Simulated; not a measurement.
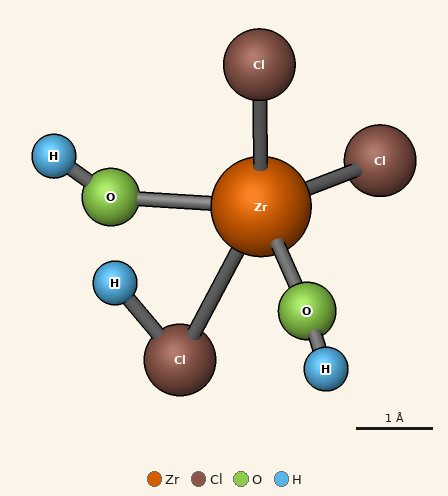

The input geometry (ball-and-stick view, seen at a tilt). Sticks mark near contacts. Bond lengths as drawn: Cl–H 1.43 Å, Cl–Zr 2.37 to 2.90 Å, H–O 0.96 to 0.97 Å and O–Zr 1.90 to 2.05 Å.

# ZrH3Cl3O2: molecular dynamics (part 1 of 4)

- system: ZrH3Cl3O2
- method: RKS B3LYP/def2-SVP

It belongs to a series of runs on one base structure; here: dynamics from the highest image of the converged band.

## The input
```yaml
crystal:
  periodic: [false, false, false]
  atoms:
    - { symbol: Zr, position_ang: [0.172937, 0.353284, -0.118762] }
    - { symbol: Cl, position_ang: [-0.83787, 0.853797, 2.551571] }
    - { symbol: Cl, position_ang: [1.777859, 0.188517, -1.856669] }
    - { symbol: Cl, position_ang: [-1.444409, 1.827188, -1.024737] }
    - { symbol: O, position_ang: [-0.456009, -1.428122, 0.043202] }
    - { symbol: H, position_ang: [-0.792891, -2.30812, 0.230546] }
    - { symbol: O, position_ang: [1.506746, 1.082725, 1.258751] }
    - { symbol: H, position_ang: [2.451756, 1.276245, 1.303941] }
    - { symbol: H, position_ang: [0.53868, 1.112686, 2.258159] }
basis:
  gaussian: { orbitals: def2-SVP }
hamiltonian:
  xc: b3lyp
md:
  timestep: 0.5
  n_steps: 200
  ensemble: nve
  temperature: 300.0
  initial_velocities: maxwell_boltzmann
  seed: 4178
```

Run as:
```bash
dft run input.yaml --threads 4 --pin off --max-ram 5120MiB --backend cpu --events-out ev --progress --plain --runs-dir out
```

## Log
```
Engine: dft, aarch64-unknown-linux-gnu
Functional definition: B3LYP
  parameter a0 = 0.2
  parameter ax = 0.72
  parameter ac = 0.81
  exchange = (1 - a0 - ax)*slater_x + ax*b88_x + a0*exact_x
  correlation = (1 - ac)*vwn_rpa_c + ac*lyp_c
1309 factors; integrals over basis functions are off by at most 3.6e-4 eV
mean field evaluation 1: about -42975.9810 eV, gradient 7.6e1 eV
mean field evaluation 2: about -42901.0257 eV, gradient 2.1e2 eV
mean field evaluation 4: about -42985.6993 eV, gradient 1.7e1 eV
mean field evaluation 8: about -42986.3423 eV, gradient 3.6e-1 eV
mean field evaluation 16: about -42986.3427 eV, gradient 2.2e-5 eV
mean field -42986.34269928 eV, -1579.7189570090 hartree, gradient 2.3e-5 eV, S^2 0.000000; 0 other end points of the search recorded, 0 dependent functions left out
the calculation of the forces begins
reference -42986.34305792 eV, -1579.7189701889 hartree; 41, 41 occupied and 87, 87 virtual orbitals, 1309 factors
md step     0: t =     0.00 fs  T =   300.0 K  F+E_penalty+E_count = -42986.34269928 eV  E_kin = 0.271446 eV  conserved = -42986.07125328 eV  (29 SCF iters)
these checks for a lower state are left out or cut short: starts, cluster_reference, orbital_swaps, neighbouring_geometries, increment
1309 factors; integrals over basis functions are off by at most 3.7e-4 eV
mean field -42986.34028890 eV, -1579.7188684293 hartree, gradient 1.3e-5 eV, S^2 0.000000; 0 other end points of the search recorded, 0 dependent functions left out
the calculation of the forces begins
reference -42986.34064764 eV, -1579.7188816126 hartree; 41, 41 occupied and 87, 87 virtual orbitals, 1309 factors
md step     1: t =     0.50 fs  T =   297.4 K  F+E_penalty+E_count = -42986.34028890 eV  E_kin = 0.269079 eV  conserved = -42986.07120990 eV  (34 SCF iters)
[... from here on the SCF iterations and repeated set-up lines of each step are left out, up to the last step ...]
md step     2: t =     1.00 fs  T =   290.4 K  F+E_penalty+E_count = -42986.33378535 eV  E_kin = 0.262731 eV  conserved = -42986.07105460 eV  (34 SCF iters)
md step     3: t =     1.50 fs  T =   281.6 K  F+E_penalty+E_count = -42986.32566469 eV  E_kin = 0.254795 eV  conserved = -42986.07086956 eV  (34 SCF iters)
md step     4: t =     2.00 fs  T =   274.2 K  F+E_penalty+E_count = -42986.31883293 eV  E_kin = 0.248076 eV  conserved = -42986.07075657 eV  (34 SCF iters)
md step     5: t =     2.50 fs  T =   270.0 K  F+E_penalty+E_count = -42986.31506386 eV  E_kin = 0.244288 eV  conserved = -42986.07077607 eV  (34 SCF iters)
md step     6: t =     3.00 fs  T =   268.7 K  F+E_penalty+E_count = -42986.31407310 eV  E_kin = 0.243163 eV  conserved = -42986.07091048 eV  (34 SCF iters)
md step     7: t =     3.50 fs  T =   268.2 K  F+E_penalty+E_count = -42986.31377650 eV  E_kin = 0.242697 eV  conserved = -42986.07107975 eV  (34 SCF iters)
md step     8: t =     4.00 fs  T =   265.6 K  F+E_penalty+E_count = -42986.31151045 eV  E_kin = 0.240318 eV  conserved = -42986.07119258 eV  (34 SCF iters)
md step     9: t =     4.50 fs  T =   258.9 K  F+E_penalty+E_count = -42986.30544868 eV  E_kin = 0.234255 eV  conserved = -42986.07119362 eV  (34 SCF iters)
md step    10: t =     5.00 fs  T =   248.0 K  F+E_penalty+E_count = -42986.29548572 eV  E_kin = 0.224403 eV  conserved = -42986.07108283 eV  (34 SCF iters)
md step    11: t =     5.50 fs  T =   234.7 K  F+E_penalty+E_count = -42986.28325843 eV  E_kin = 0.212348 eV  conserved = -42986.07091074 eV  (34 SCF iters)
md step    12: t =     6.00 fs  T =   221.7 K  F+E_penalty+E_count = -42986.27137168 eV  E_kin = 0.200616 eV  conserved = -42986.07075599 eV  (34 SCF iters)
md step    13: t =     6.50 fs  T =   211.6 K  F+E_penalty+E_count = -42986.26217815 eV  E_kin = 0.191486 eV  conserved = -42986.07069178 eV  (34 SCF iters)
md step    14: t =     7.00 fs  T =   205.5 K  F+E_penalty+E_count = -42986.25664924 eV  E_kin = 0.185900 eV  conserved = -42986.07074964 eV  (34 SCF iters)
md step    15: t =     7.50 fs  T =   202.2 K  F+E_penalty+E_count = -42986.25389879 eV  E_kin = 0.182999 eV  conserved = -42986.07089947 eV  (34 SCF iters)
md step    16: t =     8.00 fs  T =   199.6 K  F+E_penalty+E_count = -42986.25165093 eV  E_kin = 0.180588 eV  conserved = -42986.07106277 eV  (34 SCF iters)
md step    17: t =     8.50 fs  T =   194.8 K  F+E_penalty+E_count = -42986.24744952 eV  E_kin = 0.176297 eV  conserved = -42986.07115207 eV  (30 SCF iters)
md step    18: t =     9.00 fs  T =   186.7 K  F+E_penalty+E_count = -42986.24000068 eV  E_kin = 0.168885 eV  conserved = -42986.07111576 eV  (34 SCF iters)
md step    19: t =     9.50 fs  T =   175.7 K  F+E_penalty+E_count = -42986.22995200 eV  E_kin = 0.158984 eV  conserved = -42986.07096764 eV  (34 SCF iters)
md step    20: t =    10.00 fs  T =   164.5 K  F+E_penalty+E_count = -42986.21965820 eV  E_kin = 0.148873 eV  conserved = -42986.07078519 eV  (34 SCF iters)
md step    21: t =    10.50 fs  T =   156.2 K  F+E_penalty+E_count = -42986.21197484 eV  E_kin = 0.141304 eV  conserved = -42986.07067059 eV  (34 SCF iters)
md step    22: t =    11.00 fs  T =   152.5 K  F+E_penalty+E_count = -42986.20869015 eV  E_kin = 0.138000 eV  conserved = -42986.07069025 eV  (34 SCF iters)
md step    23: t =    11.50 fs  T =   153.3 K  F+E_penalty+E_count = -42986.20951295 eV  E_kin = 0.138680 eV  conserved = -42986.07083277 eV  (34 SCF iters)
md step    24: t =    12.00 fs  T =   156.1 K  F+E_penalty+E_count = -42986.21224263 eV  E_kin = 0.141224 eV  conserved = -42986.07101820 eV  (34 SCF iters)
md step    25: t =    12.50 fs  T =   157.9 K  F+E_penalty+E_count = -42986.21398466 eV  E_kin = 0.142835 eV  conserved = -42986.07114993 eV  (34 SCF iters)
md step    26: t =    13.00 fs  T =   156.4 K  F+E_penalty+E_count = -42986.21264802 eV  E_kin = 0.141482 eV  conserved = -42986.07116586 eV  (34 SCF iters)
md step    27: t =    13.50 fs  T =   151.3 K  F+E_penalty+E_count = -42986.20792879 eV  E_kin = 0.136866 eV  conserved = -42986.07106255 eV  (34 SCF iters)
md step    28: t =    14.00 fs  T =   144.2 K  F+E_penalty+E_count = -42986.20138210 eV  E_kin = 0.130491 eV  conserved = -42986.07089106 eV  (34 SCF iters)
md step    29: t =    14.50 fs  T =   138.0 K  F+E_penalty+E_count = -42986.19563423 eV  E_kin = 0.124901 eV  conserved = -42986.07073323 eV  (34 SCF iters)
md step    30: t =    15.00 fs  T =   135.3 K  F+E_penalty+E_count = -42986.19310876 eV  E_kin = 0.122443 eV  conserved = -42986.07066577 eV  (26 SCF iters)
md step    31: t =    15.50 fs  T =   137.2 K  F+E_penalty+E_count = -42986.19483707 eV  E_kin = 0.124114 eV  conserved = -42986.07072304 eV  (26 SCF iters)
md step    32: t =    16.00 fs  T =   142.6 K  F+E_penalty+E_count = -42986.19993118 eV  E_kin = 0.129054 eV  conserved = -42986.07087758 eV  (26 SCF iters)
md step    33: t =    16.50 fs  T =   149.2 K  F+E_penalty+E_count = -42986.20601217 eV  E_kin = 0.134960 eV  conserved = -42986.07105264 eV  (34 SCF iters)
md step    34: t =    17.00 fs  T =   153.9 K  F+E_penalty+E_count = -42986.21039941 eV  E_kin = 0.139239 eV  conserved = -42986.07116008 eV  (34 SCF iters)
md step    35: t =    17.50 fs  T =   155.1 K  F+E_penalty+E_count = -42986.21146819 eV  E_kin = 0.140323 eV  conserved = -42986.07114538 eV  (34 SCF iters)
md step    36: t =    18.00 fs  T =   153.0 K  F+E_penalty+E_count = -42986.20948475 eV  E_kin = 0.138468 eV  conserved = -42986.07101724 eV  (30 SCF iters)
md step    37: t =    18.50 fs  T =   149.9 K  F+E_penalty+E_count = -42986.20645766 eV  E_kin = 0.135610 eV  conserved = -42986.07084813 eV  (34 SCF iters)
md step    38: t =    19.00 fs  T =   148.4 K  F+E_penalty+E_count = -42986.20501055 eV  E_kin = 0.134272 eV  conserved = -42986.07073830 eV  (27 SCF iters)
md step    39: t =    19.50 fs  T =   150.4 K  F+E_penalty+E_count = -42986.20684679 eV  E_kin = 0.136091 eV  conserved = -42986.07075556 eV  (26 SCF iters)
md step    40: t =    20.00 fs  T =   155.6 K  F+E_penalty+E_count = -42986.21171602 eV  E_kin = 0.140824 eV  conserved = -42986.07089189 eV  (27 SCF iters)
md step    41: t =    20.50 fs  T =   161.9 K  F+E_penalty+E_count = -42986.21753317 eV  E_kin = 0.146463 eV  conserved = -42986.07107037 eV  (34 SCF iters)
md step    42: t =    21.00 fs  T =   166.2 K  F+E_penalty+E_count = -42986.22154865 eV  E_kin = 0.150353 eV  conserved = -42986.07119541 eV  (34 SCF iters)
md step    43: t =    21.50 fs  T =   166.5 K  F+E_penalty+E_count = -42986.22182330 eV  E_kin = 0.150618 eV  conserved = -42986.07120528 eV  (34 SCF iters)
md step    44: t =    22.00 fs  T =   162.6 K  F+E_penalty+E_count = -42986.21820279 eV  E_kin = 0.147107 eV  conserved = -42986.07109616 eV  (34 SCF iters)
md step    45: t =    22.50 fs  T =   156.4 K  F+E_penalty+E_count = -42986.21238789 eV  E_kin = 0.141469 eV  conserved = -42986.07091870 eV  (34 SCF iters)
md step    46: t =    23.00 fs  T =   150.7 K  F+E_penalty+E_count = -42986.20714778 eV  E_kin = 0.136394 eV  conserved = -42986.07075407 eV  (26 SCF iters)
md step    47: t =    23.50 fs  T =   148.5 K  F+E_penalty+E_count = -42986.20504875 eV  E_kin = 0.134370 eV  conserved = -42986.07067897 eV  (26 SCF iters)
md step    48: t =    24.00 fs  T =   150.9 K  F+E_penalty+E_count = -42986.20725737 eV  E_kin = 0.136528 eV  conserved = -42986.07072960 eV  (26 SCF iters)
md step    49: t =    24.50 fs  T =   157.1 K  F+E_penalty+E_count = -42986.21298428 eV  E_kin = 0.142103 eV  conserved = -42986.07088108 eV  (26 SCF iters)
md step    50: t =    25.00 fs  T =   164.5 K  F+E_penalty+E_count = -42986.21986985 eV  E_kin = 0.148810 eV  conserved = -42986.07105967 eV  (34 SCF iters)
md step    51: t =    25.50 fs  T =   170.2 K  F+E_penalty+E_count = -42986.22513447 eV  E_kin = 0.153957 eV  conserved = -42986.07117763 eV  (34 SCF iters)
md step    52: t =    26.00 fs  T =   172.1 K  F+E_penalty+E_count = -42986.22693323 eV  E_kin = 0.155755 eV  conserved = -42986.07117776 eV  (34 SCF iters)
md step    53: t =    26.50 fs  T =   170.4 K  F+E_penalty+E_count = -42986.22524173 eV  E_kin = 0.154179 eV  conserved = -42986.07106245 eV  (34 SCF iters)
md step    54: t =    27.00 fs  T =   166.8 K  F+E_penalty+E_count = -42986.22181253 eV  E_kin = 0.150916 eV  conserved = -42986.07089685 eV  (34 SCF iters)
md step    55: t =    27.50 fs  T =   164.0 K  F+E_penalty+E_count = -42986.21916740 eV  E_kin = 0.148390 eV  conserved = -42986.07077697 eV  (34 SCF iters)
md step    56: t =    28.00 fs  T =   164.0 K  F+E_penalty+E_count = -42986.21912799 eV  E_kin = 0.148354 eV  conserved = -42986.07077352 eV  (30 SCF iters)
md step    57: t =    28.50 fs  T =   166.7 K  F+E_penalty+E_count = -42986.22174194 eV  E_kin = 0.150855 eV  conserved = -42986.07088655 eV  (34 SCF iters)
md step    58: t =    29.00 fs  T =   170.5 K  F+E_penalty+E_count = -42986.22527963 eV  E_kin = 0.154233 eV  conserved = -42986.07104643 eV  (34 SCF iters)
md step    59: t =    29.50 fs  T =   172.5 K  F+E_penalty+E_count = -42986.22728426 eV  E_kin = 0.156123 eV  conserved = -42986.07116086 eV  (34 SCF iters)
md step    60: t =    30.00 fs  T =   171.1 K  F+E_penalty+E_count = -42986.22598929 eV  E_kin = 0.154822 eV  conserved = -42986.07116697 eV  (34 SCF iters)
md step    61: t =    30.50 fs  T =   166.0 K  F+E_penalty+E_count = -42986.22129904 eV  E_kin = 0.150240 eV  conserved = -42986.07105934 eV  (34 SCF iters)
md step    62: t =    31.00 fs  T =   159.1 K  F+E_penalty+E_count = -42986.21488482 eV  E_kin = 0.143997 eV  conserved = -42986.07088748 eV  (34 SCF iters)
md step    63: t =    31.50 fs  T =   153.3 K  F+E_penalty+E_count = -42986.20941868 eV  E_kin = 0.138686 eV  conserved = -42986.07073229 eV  (34 SCF iters)
md step    64: t =    32.00 fs  T =   151.0 K  F+E_penalty+E_count = -42986.20731217 eV  E_kin = 0.136642 eV  conserved = -42986.07067042 eV  (34 SCF iters)
md step    65: t =    32.50 fs  T =   153.4 K  F+E_penalty+E_count = -42986.20952666 eV  E_kin = 0.138790 eV  conserved = -42986.07073665 eV  (34 SCF iters)
md step    66: t =    33.00 fs  T =   159.3 K  F+E_penalty+E_count = -42986.21503363 eV  E_kin = 0.144129 eV  conserved = -42986.07090464 eV  (34 SCF iters)
md step    67: t =    33.50 fs  T =   165.9 K  F+E_penalty+E_count = -42986.22122692 eV  E_kin = 0.150130 eV  conserved = -42986.07109727 eV  (34 SCF iters)
md step    68: t =    34.00 fs  T =   170.1 K  F+E_penalty+E_count = -42986.22511858 eV  E_kin = 0.153895 eV  conserved = -42986.07122368 eV  (34 SCF iters)
md step    69: t =    34.50 fs  T =   169.7 K  F+E_penalty+E_count = -42986.22474919 eV  E_kin = 0.153527 eV  conserved = -42986.07122217 eV  (34 SCF iters)
md step    70: t =    35.00 fs  T =   164.7 K  F+E_penalty+E_count = -42986.22014351 eV  E_kin = 0.149053 eV  conserved = -42986.07109008 eV  (34 SCF iters)
md step    71: t =    35.50 fs  T =   157.4 K  F+E_penalty+E_count = -42986.21334162 eV  E_kin = 0.142452 eV  conserved = -42986.07088984 eV  (34 SCF iters)
md step    72: t =    36.00 fs  T =   151.1 K  F+E_penalty+E_count = -42986.20743056 eV  E_kin = 0.136709 eV  conserved = -42986.07072138 eV  (34 SCF iters)
md step    73: t =    36.50 fs  T =   148.5 K  F+E_penalty+E_count = -42986.20500763 eV  E_kin = 0.134338 eV  conserved = -42986.07066932 eV  (34 SCF iters)
md step    74: t =    37.00 fs  T =   150.5 K  F+E_penalty+E_count = -42986.20688682 eV  E_kin = 0.136133 eV  conserved = -42986.07075340 eV  (30 SCF iters)
md step    75: t =    37.50 fs  T =   155.7 K  F+E_penalty+E_count = -42986.21179218 eV  E_kin = 0.140873 eV  conserved = -42986.07091903 eV  (34 SCF iters)
md step    76: t =    38.00 fs  T =   161.5 K  F+E_penalty+E_count = -42986.21718239 eV  E_kin = 0.146108 eV  conserved = -42986.07107402 eV  (34 SCF iters)
md step    77: t =    38.50 fs  T =   165.2 K  F+E_penalty+E_count = -42986.22065904 eV  E_kin = 0.149517 eV  conserved = -42986.07114220 eV  (34 SCF iters)
md step    78: t =    39.00 fs  T =   165.8 K  F+E_penalty+E_count = -42986.22115115 eV  E_kin = 0.150053 eV  conserved = -42986.07109826 eV  (34 SCF iters)
md step    79: t =    39.50 fs  T =   164.0 K  F+E_penalty+E_count = -42986.21932118 eV  E_kin = 0.148348 eV  conserved = -42986.07097361 eV  (34 SCF iters)
md step    80: t =    40.00 fs  T =   161.6 K  F+E_penalty+E_count = -42986.21708567 eV  E_kin = 0.146247 eV  conserved = -42986.07083862 eV  (34 SCF iters)
md step    81: t =    40.50 fs  T =   161.1 K  F+E_penalty+E_count = -42986.21652924 eV  E_kin = 0.145762 eV  conserved = -42986.07076724 eV  (34 SCF iters)
md step    82: t =    41.00 fs  T =   163.5 K  F+E_penalty+E_count = -42986.21875590 eV  E_kin = 0.147955 eV  conserved = -42986.07080102 eV  (34 SCF iters)
md step    83: t =    41.50 fs  T =   168.4 K  F+E_penalty+E_count = -42986.22326049 eV  E_kin = 0.152337 eV  conserved = -42986.07092370 eV  (34 SCF iters)
md step    84: t =    42.00 fs  T =   173.6 K  F+E_penalty+E_count = -42986.22817240 eV  E_kin = 0.157101 eV  conserved = -42986.07107122 eV  (34 SCF iters)
md step    85: t =    42.50 fs  T =   176.9 K  F+E_penalty+E_count = -42986.23124041 eV  E_kin = 0.160075 eV  conserved = -42986.07116538 eV  (34 SCF iters)
md step    86: t =    43.00 fs  T =   176.7 K  F+E_penalty+E_count = -42986.23104429 eV  E_kin = 0.159892 eV  conserved = -42986.07115205 eV  (34 SCF iters)
md step    87: t =    43.50 fs  T =   173.3 K  F+E_penalty+E_count = -42986.22782929 eV  E_kin = 0.156801 eV  conserved = -42986.07102830 eV  (34 SCF iters)
md step    88: t =    44.00 fs  T =   168.8 K  F+E_penalty+E_count = -42986.22354094 eV  E_kin = 0.152693 eV  conserved = -42986.07084832 eV  (34 SCF iters)
md step    89: t =    44.50 fs  T =   166.1 K  F+E_penalty+E_count = -42986.22097245 eV  E_kin = 0.150269 eV  conserved = -42986.07070353 eV  (34 SCF iters)
md step    90: t =    45.00 fs  T =   167.6 K  F+E_penalty+E_count = -42986.22235187 eV  E_kin = 0.151675 eV  conserved = -42986.07067662 eV  (34 SCF iters)
md step    91: t =    45.50 fs  T =   173.8 K  F+E_penalty+E_count = -42986.22807865 eV  E_kin = 0.157287 eV  conserved = -42986.07079158 eV  (34 SCF iters)
md step    92: t =    46.00 fs  T =   182.8 K  F+E_penalty+E_count = -42986.23636450 eV  E_kin = 0.165370 eV  conserved = -42986.07099440 eV  (29 SCF iters)
md step    93: t =    46.50 fs  T =   191.1 K  F+E_penalty+E_count = -42986.24405799 eV  E_kin = 0.172874 eV  conserved = -42986.07118368 eV  (34 SCF iters)
md step    94: t =    47.00 fs  T =   195.5 K  F+E_penalty+E_count = -42986.24820070 eV  E_kin = 0.176934 eV  conserved = -42986.07126712 eV  (34 SCF iters)
md step    95: t =    47.50 fs  T =   194.8 K  F+E_penalty+E_count = -42986.24745490 eV  E_kin = 0.176247 eV  conserved = -42986.07120795 eV  (34 SCF iters)
md step    96: t =    48.00 fs  T =   189.7 K  F+E_penalty+E_count = -42986.24268707 eV  E_kin = 0.171649 eV  conserved = -42986.07103835 eV  (34 SCF iters)
md step    97: t =    48.50 fs  T =   183.1 K  F+E_penalty+E_count = -42986.23648432 eV  E_kin = 0.165643 eV  conserved = -42986.07084098 eV  (34 SCF iters)
md step    98: t =    49.00 fs  T =   178.1 K  F+E_penalty+E_count = -42986.23188515 eV  E_kin = 0.161178 eV  conserved = -42986.07070731 eV  (34 SCF iters)
md step    99: t =    49.50 fs  T =   177.1 K  F+E_penalty+E_count = -42986.23095926 eV  E_kin = 0.160264 eV  conserved = -42986.07069486 eV  (34 SCF iters)
md step   100: t =    50.00 fs  T =   180.3 K  F+E_penalty+E_count = -42986.23392178 eV  E_kin = 0.163123 eV  conserved = -42986.07079918 eV  (34 SCF iters)
md step   101: t =    50.50 fs  T =   185.9 K  F+E_penalty+E_count = -42986.23918831 eV  E_kin = 0.168226 eV  conserved = -42986.07096219 eV  (34 SCF iters)
md step   102: t =    51.00 fs  T =   191.4 K  F+E_penalty+E_count = -42986.24426068 eV  E_kin = 0.173155 eV  conserved = -42986.07110522 eV  (34 SCF iters)
md step   103: t =    51.50 fs  T =   194.3 K  F+E_penalty+E_count = -42986.24694843 eV  E_kin = 0.175784 eV  conserved = -42986.07116466 eV  (34 SCF iters)
md step   104: t =    52.00 fs  T =   193.7 K  F+E_penalty+E_count = -42986.24636268 eV  E_kin = 0.175246 eV  conserved = -42986.07111683 eV  (33 SCF iters)
md step   105: t =    52.50 fs  T =   190.4 K  F+E_penalty+E_count = -42986.24327854 eV  E_kin = 0.172290 eV  conserved = -42986.07098825 eV  (34 SCF iters)
md step   106: t =    53.00 fs  T =   186.6 K  F+E_penalty+E_count = -42986.23970176 eV  E_kin = 0.168852 eV  conserved = -42986.07084940 eV  (34 SCF iters)
md step   107: t =    53.50 fs  T =   184.6 K  F+E_penalty+E_count = -42986.23777359 eV  E_kin = 0.166992 eV  conserved = -42986.07078121 eV  (33 SCF iters)
```

The B3LYP/def2-SVP dynamics run behind this (9 atoms in its input) took 10 min of wall time on 4 threads of Arm Neoverse V1, with a peak memory of 0.36 GiB. The host was shared, so the time is rough. The program was a development build.
